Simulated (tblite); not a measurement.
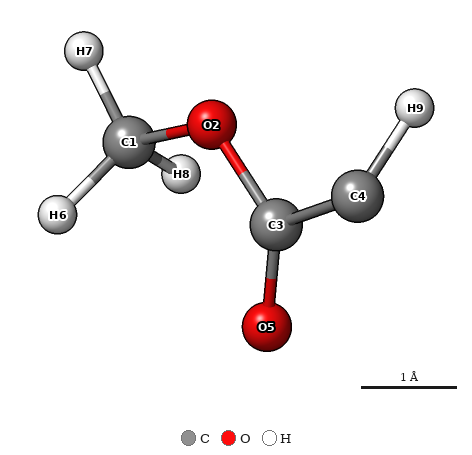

Fig. 1: The starting structure (ball-and-stick view, seen at a tilt; atoms are numbered from 1 in the order of the input).

# Geometry relaxation, with input and output: C3H4O2 (charge +1)

C3H4O2, charge +1, multiplicity 2, computed with GFN2-xTB geometry optimisation, gas phase (tblite 0.8.0).

**Output**
```
step      E/eV     max force
  0    -431.67910    2.281
  1    -431.81313    1.774
  2    -431.93473    0.941
  3    -431.96658    1.244
  4    -432.06702    1.812
  5    -432.16775    1.746
  6    -432.21946    1.376
  7    -432.30651    0.874
  8    -432.53734    2.006
  9    -432.54850    4.637
 10    -432.73806    1.757
 11    -432.89373    1.577
 12    -433.59997    2.954
 13    -434.10252    5.508
 14    -434.63453    5.005
 15    -435.21935    3.465
 16    -435.57005    1.758
 17    -435.73652    2.452
 18    -435.80226    1.182
 19    -435.89217    1.364
 20    -435.99152    0.873
 21    -436.03543    0.732
 22    -436.08994    0.635
 23    -436.16245    0.962
 24    -436.22319    1.125
 25    -436.25877    0.656
 26    -436.27020    0.699
 27    -436.27518    0.809
 28    -436.28401    0.356
 29    -436.29741    0.451
 30    -436.30534    0.399
 31    -436.31316    0.300
 32    -436.31926    0.320
 33    -436.33050    0.434
 34    -436.34743    0.334
 35    -436.36096    0.259
 36    -436.36765    0.293
 37    -436.37097    0.335
 38    -436.37338    0.314
 39    -436.37605    0.161
 40    -436.37771    0.120
 41    -436.37828    0.216
 42    -436.37864    0.057
 43    -436.37896    0.053
 44    -436.38018    0.070
 45    -436.38057    0.073
 46    -436.38127    0.079
 47    -436.38182    0.075
 48    -436.38235    0.054
 49    -436.38258    0.035
 50    -436.38268    0.019
 51    -436.38272    0.015
 52    -436.38274    0.014
 53    -436.38276    0.013
 54    -436.38278    0.014
 55    -436.38280    0.017
 56    -436.38283    0.020
 57    -436.38287    0.023
 58    -436.38292    0.029
 59    -436.38306    0.059
 60    -436.38342    0.115
 61    -436.38439    0.307
 62    -436.38585    0.287
 63    -436.38557    0.561
 64    -436.35536    1.386
 65    -436.39120    0.261
 66    -436.39625    0.212
 67    -436.39718    0.248
 68    -436.39885    0.210
 69    -436.40247    0.162
 70    -436.40447    0.100
 71    -436.40365    0.320
 72    -436.40685    0.176
 73    -436.40792    0.084
 74    -436.40604    0.335
 75    -436.41009    0.081
 76    -436.41065    0.081
 77    -436.41092    0.135
 78    -436.41133    0.089
 79    -436.41152    0.088
 80    -436.41218    0.086
 81    -436.41236    0.071
 82    -436.41250    0.052
 83    -436.41264    0.047
 84    -436.41281    0.036
 85    -436.41293    0.031
 86    -436.41305    0.021
 87    -436.41310    0.012
 88    -436.41311    0.009
```

**Trajectory as extended XYZ (Å, eV, eV/Å), 12 of the 89 frames kept, from step=0 to step=88**
```
9
Properties=species:S:1:pos:R:3:forces:R:3 step=0 energy=-431.67910
C     1.8284    0.3109    0.1217   -1.0860   0.5030   0.0030
O     0.4479    0.2643    0.5156    0.7290   0.2730   0.8890
C    -0.3882   -0.2222   -0.3690   -1.0780   0.4750  -0.6080
C    -1.8120   -0.1937    0.1370    2.0240  -0.4280   0.9600
O    -0.0734   -0.5789   -1.4575   -0.2220  -0.5350  -0.7250
H     1.9159    0.9632   -0.7638    0.1210  -0.1600  -0.0820
H     2.3750    0.7335    0.9626   -0.0390   0.0470   0.2830
H     2.2023   -0.6740   -0.1265    0.2670  -0.3920  -0.1350
H    -1.8366   -0.6662    1.1576   -0.7170   0.2170  -0.5860
9
Properties=species:S:1:pos:R:3:forces:R:3 step=8 energy=-432.53734
C     1.7730    0.3530    0.1591   -0.5510  -1.0160  -0.8060
O     0.3646    0.2524    0.5300   -0.7420  -0.0500   0.1230
C    -0.3986   -0.2880   -0.5690   -1.4950   0.0980   1.1690
C    -1.3161   -0.1795    0.4766    1.8080   0.0570  -0.8680
O    -0.0699   -0.5774   -1.6281    0.4700  -0.2490  -1.4530
H     1.9032    0.9071   -0.7983   -0.3360   0.1740   0.5360
H     2.2918    0.7488    1.0020    0.2560   0.4140   0.5890
H     2.1762   -0.6493   -0.1255   -0.2350   0.1860   0.3910
H    -2.0649   -0.6301    1.1310    0.8250   0.3860   0.3200
9
Properties=species:S:1:pos:R:3:forces:R:3 step=16 energy=-435.57005
C     1.6252    0.2851    0.2290   -0.1910   0.5670   0.7330
O     0.3280    0.3676    0.8008   -0.6850  -1.4360   0.0920
C    -0.7291   -0.5049   -0.9293    0.2210  -0.2360   1.3120
C    -0.7729   -0.3135    0.4130   -0.4520   1.1390   1.0500
O    -0.1334   -0.5629   -1.8835    0.0050  -0.2660  -1.7030
H     1.7314    0.9341   -0.6291   -0.0920   0.1000  -0.6520
H     2.1890    0.7839    1.0130    0.5010  -0.0360   0.2370
H     2.0734   -0.6991    0.0155   -0.6440   0.1100   0.0710
H    -1.6522   -0.3536    1.1484    1.3380   0.0580  -1.1390
9
Properties=species:S:1:pos:R:3:forces:R:3 step=24 energy=-436.22319
C     1.6302    0.3529    0.3390   -0.6650  -0.2040   0.3360
O     0.3790    0.2691    1.0166    0.1670   0.0500  -0.1420
C    -0.5444   -0.5191   -0.9599   -0.3150   0.1010  -0.0500
C    -0.6508   -0.1987    0.3767    0.6380  -0.0600  -0.9250
O    -0.4075   -0.6983   -2.0787   -0.2490  -0.0250   0.7630
H     1.5650    0.9204   -0.5874    0.0170   0.3320  -0.0250
H     2.3177    0.7940    1.0469    0.2690   0.1120   0.0530
H     1.9208   -0.6575    0.0631    0.4220  -0.2510   0.0350
H    -1.5508   -0.3259    0.9613   -0.2830  -0.0560  -0.0450
9
Properties=species:S:1:pos:R:3:forces:R:3 step=32 energy=-436.31926
C     1.6497    0.3512    0.3769    0.0650  -0.0020   0.0530
O     0.4047    0.2262    1.0322    0.0600   0.0440  -0.0140
C    -0.5921   -0.4913   -0.9825    0.0320   0.0220   0.1720
C    -0.6151   -0.1677    0.3372    0.0100  -0.2280  -0.2250
O    -0.5810   -0.7876   -2.0761   -0.1470  -0.0410  -0.2480
H     1.5593    0.9740   -0.5192    0.0850  -0.0660  -0.0400
H     2.3698    0.8003    1.0581   -0.1070   0.0930   0.2070
H     2.0298   -0.6413    0.1041    0.0150   0.0340  -0.0950
H    -1.5657   -0.3269    0.8469   -0.0120   0.1450   0.1900
9
Properties=species:S:1:pos:R:3:forces:R:3 step=40 energy=-436.37771
C     1.7018    0.3640    0.4147    0.0020  -0.0300  -0.0170
O     0.4303    0.1616    0.9787   -0.0140   0.0730   0.0030
C    -0.6688   -0.5373   -1.0365   -0.0460  -0.0310  -0.1050
C    -0.5947   -0.2063    0.2749    0.0330   0.0060  -0.0160
O    -0.8098   -0.8456   -2.1213   -0.0060   0.0440   0.1120
H     1.6569    0.9986   -0.4743    0.0100   0.0480  -0.0520
H     2.3135    0.8323    1.1852    0.0110   0.0210   0.0560
H     2.1665   -0.5849    0.1237    0.0190  -0.0690   0.0220
H    -1.5364   -0.2454    0.8327   -0.0100  -0.0610  -0.0040
9
Properties=species:S:1:pos:R:3:forces:R:3 step=48 energy=-436.38235
C     1.7133    0.3713    0.4182    0.0070  -0.0020   0.0110
O     0.4290    0.1950    0.9589   -0.0400  -0.0110   0.0330
C    -0.6856   -0.5395   -1.0463   -0.0030   0.0100  -0.0210
C    -0.5878   -0.2025    0.2610   -0.0020  -0.0310  -0.0090
O    -0.8642   -0.8445   -2.1255   -0.0010   0.0040  -0.0030
H     1.7003    0.9998   -0.4780    0.0210   0.0050  -0.0140
H     2.3063    0.8365    1.2063    0.0410   0.0330  -0.0110
H     2.1682   -0.5916    0.1531    0.0010  -0.0090   0.0000
H    -1.5201   -0.2876    0.8300   -0.0250   0.0020   0.0130
9
Properties=species:S:1:pos:R:3:forces:R:3 step=56 energy=-436.38283
C     1.7134    0.3719    0.4192   -0.0020  -0.0070   0.0030
O     0.4275    0.1950    0.9603   -0.0100   0.0030   0.0020
C    -0.6862   -0.5366   -1.0473    0.0010   0.0010   0.0040
C    -0.5880   -0.2070    0.2622    0.0040   0.0050  -0.0070
O    -0.8650   -0.8397   -2.1269   -0.0010   0.0060  -0.0070
H     1.7048    0.9962   -0.4805   -0.0110  -0.0120  -0.0070
H     2.3100    0.8442    1.2014    0.0030  -0.0010  -0.0020
H     2.1645   -0.5944    0.1593    0.0180   0.0070   0.0060
H    -1.5217   -0.2928    0.8301   -0.0020  -0.0020   0.0070
9
Properties=species:S:1:pos:R:3:forces:R:3 step=64 energy=-436.35536
C     1.7021    0.3408    0.4120   -0.4280   0.0740  -0.2100
O     0.4408    0.1275    0.9853   -0.1560  -0.0910  -0.0130
C    -0.6614   -0.4355   -1.0625   -0.1810   0.2000   1.3470
C    -0.5913   -0.2102    0.2713    0.1120  -0.1010   0.2630
O    -0.8692   -0.6649   -2.1433   -0.1310  -0.2290  -1.3610
H     1.6480    0.7387   -0.5974   -0.0200   0.1710  -0.1990
H     2.2286    0.9953    1.0772    0.3420   0.5630   0.4000
H     2.2728   -0.5733    0.3744    0.2520  -0.6770   0.0390
H    -1.5110   -0.3815    0.8606    0.2090   0.0890  -0.2660
9
Properties=species:S:1:pos:R:3:forces:R:3 step=72 energy=-436.40685
C     1.7307    0.3274    0.4220   -0.0400  -0.0480  -0.0030
O     0.4670    0.0516    0.9665   -0.0450   0.0070   0.0400
C    -0.7391   -0.3766   -1.0808    0.0690   0.0210   0.1520
C    -0.5733   -0.2547    0.2562    0.0350  -0.0050   0.0270
O    -0.9858   -0.5181   -2.1793   -0.0400  -0.0060  -0.1710
H     1.6987    0.5451   -0.6457    0.0500   0.0430  -0.0420
H     2.1590    1.1597    0.9937   -0.0570  -0.0250  -0.0430
H     2.3792   -0.5408    0.6031    0.0400   0.0000   0.0140
H    -1.4771   -0.4566    0.8420   -0.0120   0.0120   0.0250
9
Properties=species:S:1:pos:R:3:forces:R:3 step=80 energy=-436.41218
C     1.7326    0.2969    0.4144    0.0220   0.0200  -0.0010
O     0.4824   -0.0183    0.9676    0.0070   0.0220   0.0010
C    -0.7536   -0.3175   -1.0782    0.0170  -0.0370  -0.0540
C    -0.5739   -0.2727    0.2626   -0.0160  -0.0230  -0.0150
O    -1.0007   -0.3989   -2.1851   -0.0050   0.0330   0.0790
H     1.7291    0.3776   -0.6747   -0.0070  -0.0040   0.0400
H     2.0647    1.2379    0.8747   -0.0040  -0.0440  -0.0280
H     2.4468   -0.4722    0.7398   -0.0100   0.0250  -0.0030
H    -1.4681   -0.4957    0.8565   -0.0030   0.0080  -0.0170
9
Properties=species:S:1:pos:R:3:forces:R:3 step=88 energy=-436.41311
C     1.7349    0.2900    0.4162   -0.0010  -0.0020   0.0060
O     0.4861   -0.0323    0.9681   -0.0010   0.0020   0.0020
C    -0.7545   -0.3044   -1.0798    0.0000  -0.0060  -0.0060
C    -0.5694   -0.2833    0.2603    0.0000   0.0060   0.0030
O    -1.0190   -0.3522   -2.1840    0.0000   0.0030   0.0030
H     1.7437    0.3128   -0.6745    0.0030  -0.0010   0.0020
H     2.0388    1.2617    0.8265   -0.0030   0.0050  -0.0030
H     2.4626   -0.4392    0.7953    0.0040  -0.0050  -0.0060
H    -1.4639   -0.5163    0.8496   -0.0020  -0.0020  -0.0010
```

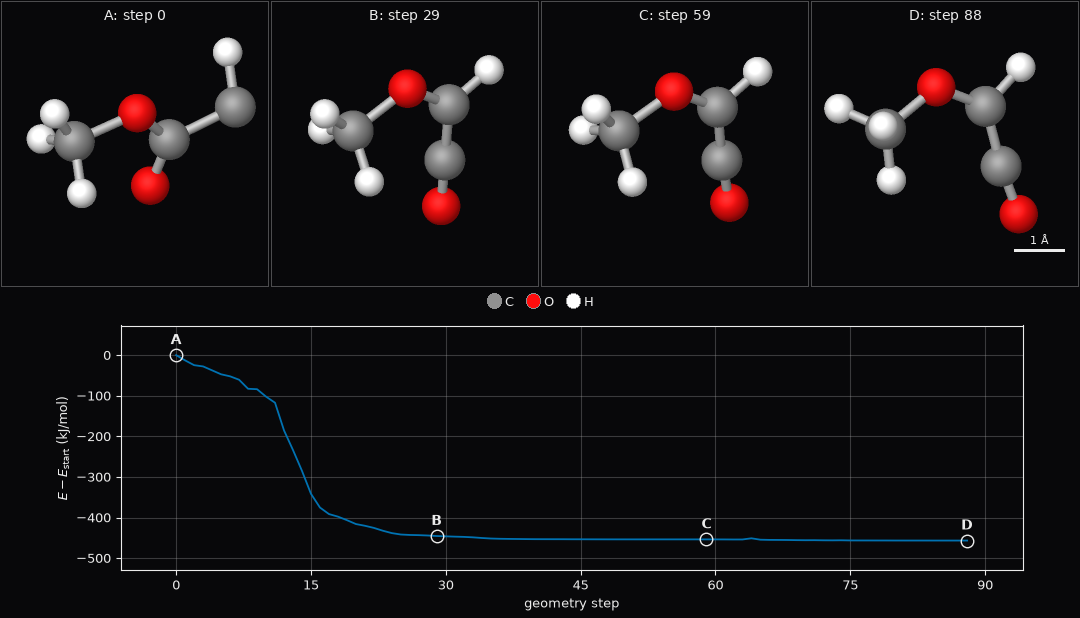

Fig. 2: Frames of the relaxation (ball-and-stick view, seen at a tilt) above the curves, on which the letters mark them (steps are counted from 0).

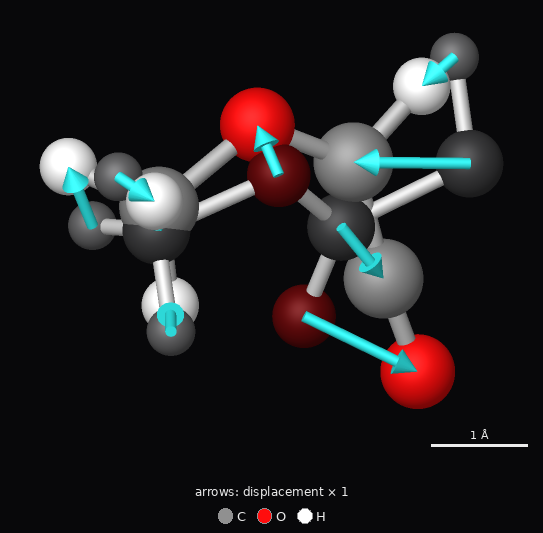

Fig. 3: Start (faint) and end (solid) with the displacements as teal arrows, at true length (ball-and-stick view, seen at a tilt). The two geometries are laid on each other by the best rigid fit. Over 88 geometry steps the energy falls by 456.8 kJ/mol. The largest force component goes from 2 to 0.006 eV/Å. O5 moves most after the best rigid fit: 1.34 Å. Largest moves by element: O 1.34 Å, C 1.27 Å, H 0.82 Å. Among the contacts that change: O2–C3 1.311 → 2.410 Å, O2–C4 2.337 → 1.295 Å, C3–C4 1.511 → 1.353 Å, C3–O5 1.188 → 1.136 Å. New bonds form: O2–C4 (2.34 → 1.30 Å). Bonds break: O2–C3 (1.31 → 2.41 Å). Among the angles that change: C4–C3–O5 124.2° → 174.2°, C3–C4–H9 108.4° → 114.7°, O2–C1–H6 108.4° → 113.9°. (Atoms are counted from 1 in the order of the input.)

This output came from the following input.

**The input**
```
{"job": {"kind": "relax", "xc": "GFN2-xTB", "basis": "xTB"}, "charge": 1, "multiplicity": 2}
C      1.828400     0.310900     0.121700
O      0.447900     0.264300     0.515600
C     -0.388200    -0.222200    -0.369000
C     -1.812000    -0.193700     0.137000
O     -0.073400    -0.578900    -1.457500
H      1.915900     0.963200    -0.763800
H      2.375000     0.733500     0.962600
H      2.202300    -0.674000    -0.126500
H     -1.836600    -0.666200     1.157600
```

The first line tells a small driver script what to run in tblite; the rest is the geometry in Å.

Launched with:
```bash
OMP_NUM_THREADS=1 python <driver script> task.json out
```

**Results in brief**

- outcome: converged
- total energy: −436.4131 eV
- hardware: 1 CPU thread, shared host
- peak memory: 0.43 GiB

**Remarks**

The bonding changed during the run.

Time and hardware: the GFN2-xTB geometry optimisation behind this (9 atoms in its input) took 0.33 s of wall time on one thread of Arm Neoverse V1. The machine was shared with other jobs.
